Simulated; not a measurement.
# The band structure of 1T-GeBr₂ monolayer

1T-GeBr₂ monolayer; a = 4.002 Å in the plane. The bands below were computed with PBE and spin–orbit coupling (a plane-wave cutoff of 420 eV and 12 × 12 × 1 k-points). Zero is the top of the valence band.

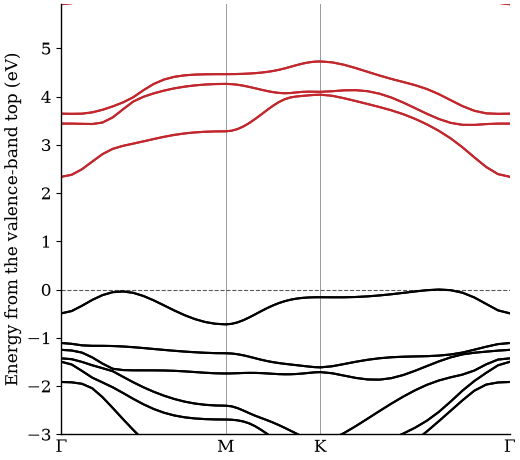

Along this path the valence-band top lies between Γ and K (about 38 % of the way from Γ) and the conduction-band bottom at Γ. The gap between them is 2.34 eV and indirect; the smallest vertical gap is 2.82 eV, between Γ and K (about 6 % of the way from Γ). The uppermost valence band stands alone and spans 0.7 eV. PBE as a rule gives too small a gap, so the measured one is probably larger.

| point | highest filled (eV) | lowest empty (eV) | difference (eV) |
| --- | --- | --- | --- |
| Γ | −0.49 | 2.34 | 2.83 |
| M | −0.72 | 3.28 | 4.00 |
| K | −0.16 | 4.04 | 4.20 |

Measured cost: 17 s on 4 threads of AMD EPYC 9R14 (Zen 4), shared host (SCF and bands, PBE, spin-orbit, GeBr2, 3 atoms, k-mesh 12×12×1, cutoff 420 eV).
